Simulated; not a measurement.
# Cl on Ti(0001): change of the work function, part 2 of 4

Aim: the work function of Ti(0001) at several coverages of Cl (fcc site), and the dipole that each adsorbate carries.

Plane-wave DFT, PBE, built-in PAW (set soft_1); PAW set soft_1.

So far, work function, upper face (eV): step 2 (the clean slab) 4.37.

### 3. Adsorbate added, k-mesh 4×4×1, coverage 0.111 ML

System of this step: Cl/Ti(0001). The cell holds 37 atoms: 36 Ti and 1 Cl. Cell: a = 8.850 Å, b = 8.850 Å, c = 27.014 Å, α = 90.0°, β = 90.0°, γ = 60.0°. Vacuum lies along c.

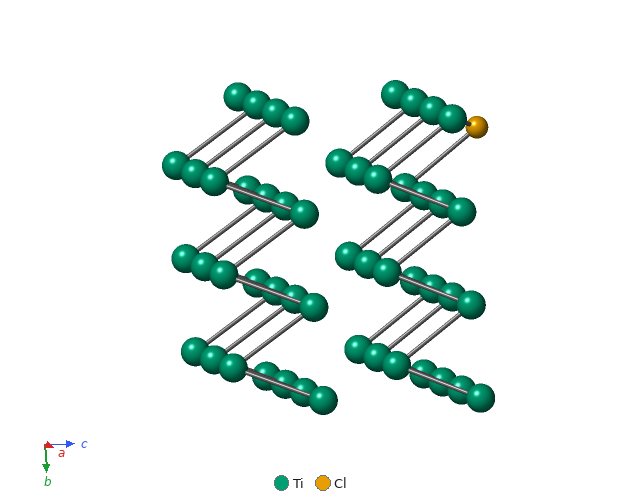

The cell of this step (titanium teal, chlorine orange). Bonds to atoms that aren't drawn are left out. Some periodic images of atoms are drawn too.

The clean slab as it ended is repeated in the plane and the adsorbate is set on one face; the cell's size fixes the coverage, and the k-mesh shrinks with it to keep the sampling density about even. Adsorbate and upper layers relax, since the dipole depends on the height.

input.yaml reads:

```yaml
crystal:
  lattice:
    - [8.8500000001, 0.0, 0.0]
    - [4.425, 7.6643248235, 0.0]
    - [0.0, 0.0, 27.0140203291]
  atoms:
    - { symbol: Ti, position: [0.2222222222, 0.2222222222, 0.3331603327] }
    - { symbol: Ti, position: [0.0, 0.0, 0.4198671601] }
    - { symbol: Ti, position: [0.2222222222, 0.2222222222, 0.5090831816] }
    - { symbol: Ti, position: [0.0, 0.0, 0.5893528953] }
    - { symbol: Ti, position: [0.2222222222, 0.5555555556, 0.3331603327] }
    - { symbol: Ti, position: [0.0, 0.3333333333, 0.4198671601] }
    - { symbol: Ti, position: [0.2222222222, 0.5555555556, 0.5090831816] }
    - { symbol: Ti, position: [0.0, 0.3333333333, 0.5893528953] }
    - { symbol: Ti, position: [0.2222222222, 0.8888888889, 0.3331603327] }
    - { symbol: Ti, position: [0.0, 0.6666666667, 0.4198671601] }
    - { symbol: Ti, position: [0.2222222222, 0.8888888889, 0.5090831816] }
    - { symbol: Ti, position: [0.0, 0.6666666667, 0.5893528953] }
    - { symbol: Ti, position: [0.5555555556, 0.2222222222, 0.3331603327] }
    - { symbol: Ti, position: [0.3333333333, 0.0, 0.4198671601] }
    - { symbol: Ti, position: [0.5555555556, 0.2222222222, 0.5090831816] }
    - { symbol: Ti, position: [0.3333333333, 0.0, 0.5893528953] }
    - { symbol: Ti, position: [0.5555555556, 0.5555555556, 0.3331603327] }
    - { symbol: Ti, position: [0.3333333333, 0.3333333333, 0.4198671601] }
    - { symbol: Ti, position: [0.5555555556, 0.5555555556, 0.5090831816] }
    - { symbol: Ti, position: [0.3333333333, 0.3333333333, 0.5893528953] }
    - { symbol: Ti, position: [0.5555555556, 0.8888888889, 0.3331603327] }
    - { symbol: Ti, position: [0.3333333333, 0.6666666667, 0.4198671601] }
    - { symbol: Ti, position: [0.5555555556, 0.8888888889, 0.5090831816] }
    - { symbol: Ti, position: [0.3333333333, 0.6666666667, 0.5893528953] }
    - { symbol: Ti, position: [0.8888888889, 0.2222222222, 0.3331603327] }
    - { symbol: Ti, position: [0.6666666667, 0.0, 0.4198671601] }
    - { symbol: Ti, position: [0.8888888889, 0.2222222222, 0.5090831816] }
    - { symbol: Ti, position: [0.6666666667, 0.0, 0.5893528953] }
    - { symbol: Ti, position: [0.8888888889, 0.5555555556, 0.3331603327] }
    - { symbol: Ti, position: [0.6666666667, 0.3333333333, 0.4198671601] }
    - { symbol: Ti, position: [0.8888888889, 0.5555555556, 0.5090831816] }
    - { symbol: Ti, position: [0.6666666667, 0.3333333333, 0.5893528953] }
    - { symbol: Ti, position: [0.8888888889, 0.8888888889, 0.3331603327] }
    - { symbol: Ti, position: [0.6666666667, 0.6666666667, 0.4198671601] }
    - { symbol: Ti, position: [0.8888888889, 0.8888888889, 0.5090831816] }
    - { symbol: Ti, position: [0.6666666667, 0.6666666667, 0.5893528953] }
    - { symbol: Cl, position: [0.1111111111, 0.1111111111, 0.6668396673] }
kpoints:
  mp_grid: { grid: [4, 4, 1] }
hamiltonian:
  xc: pbe
  pseudopotentials: { kind: paw, paw: { folder: soft_1 } }
scf:
  occupations: { method: fermi_dirac, width: 0.1 }
  convergence: { dr2_threshold: 1.0e-08 }
efield:
  axis: 3
  dipole_correction: true
  ramp_position: 0.97
  ramp_width: 0.06
relax:
  f_tol: 0.02
  max_steps: 60
  constraints:
    - { sites: [0, 1, 4, 5, 8, 9, 12, 13, 16, 17, 20, 21, 24, 25, 28, 29, 32, 33] }
output:
  write_potential: true
  write_density: true
  volumetric_format: npy
```

Run with:

```bash
$ dft run input.yaml --threads 4 --pin off --max-ram 16384MiB --backend cpu --events-out ev --progress --plain --runs-dir out
```

Numbers of over 12 decimals in the logs are rounded to 6 here.

The log of the run:

```text
[...]
Crystal: 37 atoms, lattice volume = 1832.341 Å³
Basis set: ecut = 420 eV, 35845 PW (Γ), exchange–correlation on 120×120×384 points (8 copies of the dense FFT grid, shifted against one another)
Bands: 264, of which v1, the nominal top of the filled ones, is band 220 counted from 1 (219 counted from 0)
Symmetry: 6 space group operations
[...]
k-points: 4 of 16 (time reversal used)
[...]
SCF iter   1: F=—  HF=-91085.047087 eV  |F-HF|=—  |Δ(HF+E_count)|=         —  Δρ=5.40e-2  dr2=6.24e2  ethr=3.10e-3  p=0.000 e·Å  D=1.04e-6 V/Å  ΔV_dip=-0.00 eV  dr2_dipole=1.14e1  V_vac-E_F(+/−)=7.87/7.87 eV  ⟨swp⟩=11.0  Hψ=4837  notcnv=0
[...]
SCF iter  13: F=-91054.624320 eV  HF=-91054.624320 eV  |F-HF|=2.44e-8  |Δ(HF+E_count)|=   3.25e-7  Δρ=5.16e-7  dr2=7.08e-9  ethr=2.28e-12  p=0.000 e·Å  D=4.22e-5 V/Å  ΔV_dip=-0.00 eV  dr2_dipole=1.38e-10  V_vac-E_F(+/−)=4.42/4.42 eV  ⟨swp⟩=27.2  Hψ=13053  notcnv=0
SCF 1 converged in 13 iterations: F = -91054.624320 eV  dr2 = 7.08e-9
[...]
relax step   1: F+E_penalty+E_count = -91054.62431969 eV  Δ(F+E_penalty+E_count) = +0.000e0 eV  max|allowed force component| = 1.321e0 eV/Å  Δτ_max = 0.0000 Å  (13 SCF iters, accepted)
[...]
SCF iter   1: F=—  HF=-91055.039516 eV  |F-HF|=—  |Δ(HF+E_count)|=         —  Δρ=5.29e-3  dr2=2.53e0  ethr=5.05e-4  p=0.000 e·Å  D=4.22e-5 V/Å  ΔV_dip=-0.00 eV  dr2_dipole=2.00e-1  V_vac-E_F(+/−)=4.43/4.43 eV  ⟨swp⟩=2.2  Hψ=3124  notcnv=0
[...]
eigensolver tolerance schedule calibrated: the retry pair's looser diagonalisation under-reported the residual by θ = 0.12 (0.15/decade); ethr = c·dr2/N_el runs at the constant in force after the calibration composes with the one it found (an armed cap, an earlier calibration), c = 4.2e-2
[...]
SCF iter   2: F=—  HF=-91054.919778 eV  |F-HF|=—  |Δ(HF+E_count)|=   1.20e-1  Δρ=2.03e-3  dr2=1.48e-1  ethr=2.40e-4  p=0.039 e·Å  D=3.82e-3 V/Å  ΔV_dip=-0.10 eV  dr2_dipole=3.26e-3  V_vac-E_F(+/−)=4.32/4.42 eV  ⟨swp⟩=2.2  Hψ=1553  notcnv=0
[...]
SCF iter  10: F=-91054.909402 eV  HF=-91054.909402 eV  |F-HF|=1.07e-8  |Δ(HF+E_count)|=   6.36e-8  Δρ=2.41e-7  dr2=2.08e-9  ethr=1.00e-12  p=0.042 e·Å  D=4.19e-3 V/Å  ΔV_dip=-0.11 eV  dr2_dipole=4.56e-10  V_vac-E_F(+/−)=4.31/4.42 eV  ⟨swp⟩=12.8  Hψ=8294  notcnv=0
SCF 2 converged in 10 iterations: F = -91054.909402 eV  dr2 = 2.08e-9
relax step   2: F+E_penalty+E_count = -91054.90940164 eV  Δ(F+E_penalty+E_count) = -2.851e-1 eV  max|allowed force component| = 4.061e-1 eV/Å  Δτ_max = 0.1948 Å  (10 SCF iters, accepted)
SCF iter   1: F=—  HF=-91054.952565 eV  |F-HF|=—  |Δ(HF+E_count)|=         —  Δρ=2.05e-3  dr2=5.18e-1  ethr=1.12e-3  p=0.042 e·Å  D=4.19e-3 V/Å  ΔV_dip=-0.11 eV  dr2_dipole=4.27e-2  V_vac-E_F(+/−)=4.31/4.43 eV  ⟨swp⟩=3.0  Hψ=1795  notcnv=0
[...]
SCF iter  10: F=-91054.935005 eV  HF=-91054.935005 eV  |F-HF|=1.14e-8  |Δ(HF+E_count)|=   2.11e-8  Δρ=2.75e-7  dr2=3.37e-9  ethr=2.28e-12  p=0.056 e·Å  D=5.49e-3 V/Å  ΔV_dip=-0.15 eV  dr2_dipole=7.91e-12  V_vac-E_F(+/−)=4.27/4.42 eV  ⟨swp⟩=12.8  Hψ=8346  notcnv=0
SCF 3 converged in 10 iterations: F = -91054.935005 eV  dr2 = 3.37e-9
relax step   3: F+E_penalty+E_count = -91054.93500521 eV  Δ(F+E_penalty+E_count) = -2.560e-2 eV  max|allowed force component| = 6.262e-2 eV/Å  Δτ_max = 0.1069 Å  (10 SCF iters, accepted)
SCF iter   1: F=—  HF=-91054.935332 eV  |F-HF|=—  |Δ(HF+E_count)|=         —  Δρ=4.19e-4  dr2=2.25e-2  ethr=1.57e-5  p=0.056 e·Å  D=5.49e-3 V/Å  ΔV_dip=-0.15 eV  dr2_dipole=2.61e-3  V_vac-E_F(+/−)=4.27/4.42 eV  ⟨swp⟩=2.2  Hψ=1491  notcnv=0
[...]
SCF iter   8: F=-91054.935883 eV  HF=-91054.935883 eV  |F-HF|=7.54e-9  |Δ(HF+E_count)|=   3.23e-8  Δρ=2.67e-7  dr2=3.26e-9  ethr=2.28e-12  p=0.054 e·Å  D=5.37e-3 V/Å  ΔV_dip=-0.14 eV  dr2_dipole=4.27e-11  V_vac-E_F(+/−)=4.28/4.42 eV  ⟨swp⟩=11.8  Hψ=7608  notcnv=0
SCF 4 converged in 8 iterations: F = -91054.935883 eV  dr2 = 3.26e-9
relax step   4: F+E_penalty+E_count = -91054.93588305 eV  Δ(F+E_penalty+E_count) = -8.778e-4 eV  max|allowed force component| = 1.230e-2 eV/Å  Δτ_max = 0.0063 Å  (8 SCF iters, accepted)
NSCF: frozen V_eff on 4 k-points
[...]
SCF converged after 8 iterations
Free energy (F): -91054.935883 eV
[...]
Internal energy: -91052.696998 eV  (E = F + TS)
E sigma→0 (E₀):  -91053.816441 eV
Entropy (-TS):   -2.238885 eV (-60.510 meV/atom)
Fermi energy:    1.913823 eV
Dipole field:    D = 0.005363 V/Å  (p = 0.054308 e·Å, saw-weighted, corrected)
Work function:   Φ+ = 4.2775 eV   Φ− = 4.4224 eV
[...]
--- Forces (eV/Å), atoms counted from 1 ---
  atom   1  Ti     0.01098170     0.00634029     0.61519283
  atom   2  Ti     0.01974165     0.01139784    -0.52306561
  atom   3  Ti     0.00280140     0.00161739     0.00572128
  atom   4  Ti    -0.00159230    -0.00091931    -0.01118608
  atom   5  Ti    -0.00144526     0.00083442     0.60226586
  atom   6  Ti     0.00000000    -0.02279569    -0.52306561
  atom   7  Ti    -0.00621470     0.00358806     0.00042625
  atom   8  Ti    -0.00000000     0.00183863    -0.01118608
  atom   9  Ti     0.00000000    -0.01268057     0.61519283
  atom  10  Ti     0.00045203    -0.00026098    -0.69190640
  atom  11  Ti     0.00000000    -0.00323478     0.00572128
  atom  12  Ti    -0.00017676     0.00010205     0.00226008
  atom  13  Ti     0.00000000    -0.00166884     0.60226586
  atom  14  Ti    -0.01974165     0.01139784    -0.52306561
  atom  15  Ti     0.00000000    -0.00717612     0.00042625
  atom  16  Ti     0.00159230    -0.00091931    -0.01118608
  atom  17  Ti     0.00144526     0.00083442     0.60226586
  atom  18  Ti    -0.04202673    -0.02426414    -0.58697510
  atom  19  Ti     0.00621470     0.00358806     0.00042625
  atom  20  Ti     0.00810796     0.00468113     0.00488381
  atom  21  Ti    -0.00466554     0.00269365     0.58357358
  atom  22  Ti    -0.00000000     0.04852828    -0.58697510
  atom  23  Ti     0.00381054    -0.00220002    -0.00527841
  atom  24  Ti     0.00000000    -0.00936227     0.00488381
  atom  25  Ti    -0.01098170     0.00634029     0.61519283
  atom  26  Ti    -0.00000000     0.00052196    -0.69190640
  atom  27  Ti    -0.00280140     0.00161739     0.00572128
  atom  28  Ti     0.00000000    -0.00020410     0.00226008
  atom  29  Ti     0.00000000    -0.00538730     0.58357358
  atom  30  Ti     0.04202673    -0.02426414    -0.58697510
  atom  31  Ti    -0.00000000     0.00440003    -0.00527841
  atom  32  Ti    -0.00810796     0.00468113     0.00488381
  atom  33  Ti     0.00466554     0.00269365     0.58357358
  atom  34  Ti    -0.00045203    -0.00026098    -0.69190640
  atom  35  Ti    -0.00381054    -0.00220002    -0.00527841
  atom  36  Ti     0.00017676     0.00010205     0.00226008
  atom  37  Cl     0.00000000     0.00000000     0.01230343
  max |Σ_I F_I| component: 3.97e-5 eV/Å
--- Band table (eV) ---
  k-point 0: bands = [... 216 lower, 1.9150, 1.9168, 1.9168, 1.9342, 1.9787, 1.9901, 1.9901, 2.0007, ... 40 higher]
  k-point 1: bands = [... 216 lower, 1.8553, 1.8699, 1.8963, 1.9201, 1.9242, 1.9730, 2.0083, 2.0117, ... 40 higher]
  k-point 2: bands = [... 216 lower, 1.8415, 1.8450, 1.9160, 1.9302, 1.9448, 1.9568, 1.9727, 2.0438, ... 40 higher]
  k-point 3: bands = [... 216 lower, 1.7949, 1.8693, 1.9018, 1.9145, 1.9299, 1.9666, 1.9882, 1.9955, ... 40 higher]
--- Relaxed structure (4 steps of the walk, 4 accepted, 0 SCFs on fresh bases) ---
  F+E_penalty+E_count = -91054.93588305 eV   max|allowed force component| = 1.230e-2 eV/Å
  atoms:
    - { symbol: Ti, position: [0.222222, 0.222222, 0.3331603327] }
    - { symbol: Ti, position: [1.1111101403313757e-11, 1.1111101403313758e-11, 0.4198671601] }
    - { symbol: Ti, position: [0.221153, 0.221153, 0.510622] }
    - { symbol: Ti, position: [-0.00565232, -0.00565232, 0.590868] }
    - { symbol: Ti, position: [0.222222, 0.555556, 0.3331603327] }
    - { symbol: Ti, position: [1.1111112030448567e-11, 0.333333, 0.4198671601] }
    - { symbol: Ti, position: [0.221084, 0.556124, 0.508116] }
    - { symbol: Ti, position: [-0.00565232, 0.344638, 0.590868] }
    - { symbol: Ti, position: [0.222222, 0.888889, 0.3331603327] }
    - { symbol: Ti, position: [-2.2222279572048365e-11, 0.666667, 0.4198671601] }
    - { symbol: Ti, position: [0.221153, 0.891028, 0.510622] }
    - { symbol: Ti, position: [-0.00161204, 0.667473, 0.588220] }
    - { symbol: Ti, position: [0.555556, 0.222222, 0.3331603327] }
    - { symbol: Ti, position: [0.333333, 1.1111101403313755e-11, 0.4198671601] }
    - { symbol: Ti, position: [0.556124, 0.221084, 0.508116] }
    - { symbol: Ti, position: [0.344638, -0.00565232, 0.590868] }
    - { symbol: Ti, position: [0.555556, 0.555556, 0.3331603327] }
    - { symbol: Ti, position: [0.333333, 0.333333, 0.4198671601] }
    - { symbol: Ti, position: [0.556124, 0.556124, 0.508116] }
    - { symbol: Ti, position: [0.336389, 0.336389, 0.588677] }
    - { symbol: Ti, position: [0.555556, 0.888889, 0.3331603327] }
    - { symbol: Ti, position: [0.333333, 0.666667, 0.4198671601] }
    - { symbol: Ti, position: [0.555214, 0.889060, 0.507582] }
    - { symbol: Ti, position: [0.336389, 0.660555, 0.588677] }
    - { symbol: Ti, position: [0.888889, 0.222222, 0.3331603327] }
    - { symbol: Ti, position: [0.666667, -2.222223468803194e-11, 0.4198671601] }
    - { symbol: Ti, position: [0.891028, 0.221153, 0.510622] }
    - { symbol: Ti, position: [0.667473, -0.00161204, 0.588220] }
    - { symbol: Ti, position: [0.888889, 0.555556, 0.3331603327] }
    - { symbol: Ti, position: [0.666667, 0.333333, 0.4198671601] }
    - { symbol: Ti, position: [0.889060, 0.555214, 0.507582] }
    - { symbol: Ti, position: [0.660555, 0.336389, 0.588677] }
    - { symbol: Ti, position: [0.888889, 0.888889, 0.3331603327] }
    - { symbol: Ti, position: [0.666667, 0.666667, 0.4198671601] }
    - { symbol: Ti, position: [0.889060, 0.889060, 0.507582] }
    - { symbol: Ti, position: [0.667473, 0.667473, 0.588220] }
    - { symbol: Cl, position: [0.111111, 0.111111, 0.655907] }
```

Elapsed: 8.9 min, on 4 threads of Arm Neoverse V1, shared host; peak memory 7.9 GiB.

This run has no spin polarisation although its electron count is odd.

The steps of the relaxation:

```
step  energy less that of the first step (eV)  largest force component (eV/Å)
   1                                   0.0000                          1.3207
   2                                  -0.2851                          0.4061
   3                                  -0.3107                          0.0626
   4                                  -0.3116                          0.0123
```

Forces are held to the 6 operations that the run works with; a distortion that breaks them can't arise in this run.

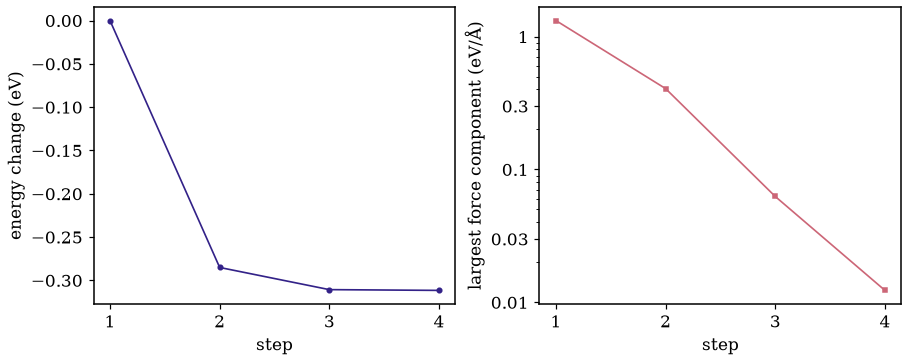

Energy and largest force along the relaxation.

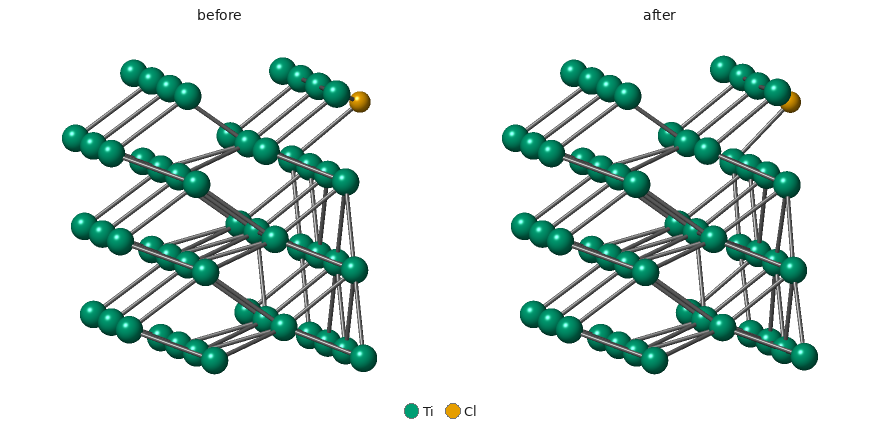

Before and after, at one scale. Bonds to atoms that aren't drawn are left out.

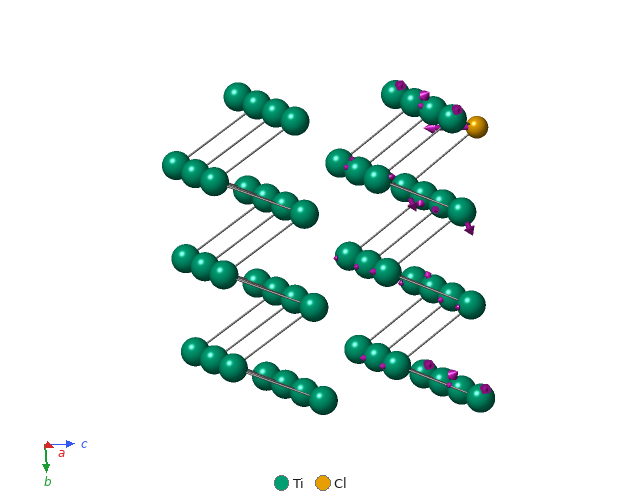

Displacements in the relaxation, exaggerated; the longest in the cell stands for 0.30 Å. Bonds to atoms that aren't drawn are left out. Some periodic images of atoms are drawn too.

The atoms that moved most (Å):

```
atom      dx      dy      dz  length
Cl37   0.000   0.000  -0.295   0.295
 Ti4  -0.075  -0.043   0.041   0.096
 Ti8   0.000   0.087   0.041   0.096
Ti16   0.075  -0.043   0.041   0.096
Ti24   0.000  -0.047  -0.018   0.050
Ti32  -0.041   0.023  -0.018   0.050
Ti20   0.041   0.023  -0.018   0.050
 Ti3  -0.014  -0.008   0.042   0.045
```

Final coordinates:

```
Ti Cl
1.0
     8.85000    0.00000    0.00000
     4.42500    7.66432    0.00000
     0.00000    0.00000   27.01402
Ti Cl
36 1
Direct
  0.22222 0.22222 0.33316
  0.00000 0.00000 0.41987
  0.22115 0.22115 0.51062
  0.99435 0.99435 0.59087
  0.22222 0.55556 0.33316
  0.00000 0.33333 0.41987
  0.22108 0.55612 0.50812
  0.99435 0.34464 0.59087
  0.22222 0.88889 0.33316
  0.00000 0.66667 0.41987
  0.22115 0.89103 0.51062
  0.99839 0.66747 0.58822
  0.55556 0.22222 0.33316
  0.33333 0.00000 0.41987
  0.55612 0.22108 0.50812
  0.34464 0.99435 0.59087
  0.55556 0.55556 0.33316
  0.33333 0.33333 0.41987
  0.55612 0.55612 0.50812
  0.33639 0.33639 0.58868
  0.55556 0.88889 0.33316
  0.33333 0.66667 0.41987
  0.55521 0.88906 0.50758
  0.33639 0.66055 0.58868
  0.88889 0.22222 0.33316
  0.66667 0.00000 0.41987
  0.89103 0.22115 0.51062
  0.66747 0.99839 0.58822
  0.88889 0.55556 0.33316
  0.66667 0.33333 0.41987
  0.88906 0.55521 0.50758
  0.66055 0.33639 0.58868
  0.88889 0.88889 0.33316
  0.66667 0.66667 0.41987
  0.88906 0.88906 0.50758
  0.66747 0.66747 0.58822
  0.11111 0.11111 0.65591
```

Numbers from this step:

```yaml
energy_at_zero_smearing: -91053.8164 eV
work_function_upper_face: 4.277 eV
work_function_lower_face: 4.422 eV
dipole_along_the_normal: 0.05431 e·Å
step_between_the_vacuum_levels: -0.1449 eV
```

Running mean over 2.342 Å of the planar mean; the ramp of the sawtooth is left out. Electron's electrostatic potential energy less the Fermi level against z:

```
z (Å)  electron's electrostatic potential energy less the Fermi level (eV)
    4                                                                 4.42
    6                                                                 4.24
    8                                                                -3.56
   10                                                                -7.27
   12                                                                -7.07
   14                                                                -7.61
   16                                                                -7.57
   18                                                                 2.18
   20                                                                 4.25
   22                                                                 4.28
```

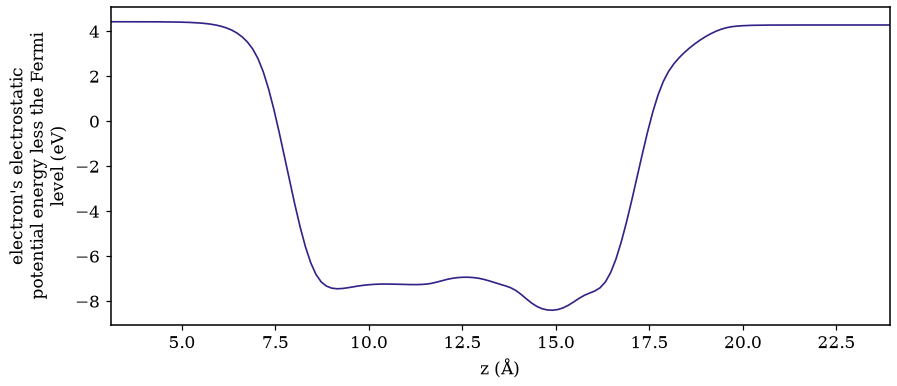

Electron's electrostatic potential energy less the Fermi level, plotted against z.

The relaxation took 4 steps and lowered the energy by 0.31 eV; the largest force on the free atoms ends at 0.012 eV/Å.

The covered face has 4.28 eV, -0.10 eV against the clean one; the bare back face has moved by -0.00 eV, a measure of how thin the slab is.

(Continued in part 3 of 4.)

[Logs are printed without paths, hosts, clocks, repeated set-up lines and the standing remarks that a program may print on its own settings, such as how far it seeks lower states.]

[Hosts, paths, dates, database ids (printed as entryN), source tags and the programs' standing remarks are cut or masked in the printed files.]

[Maps of the electrostatic potential energy from the program leave out the sawtooth potential of an applied field or a dipole correction, so their vacuum need not be flat; planar profiles and work functions include it.]
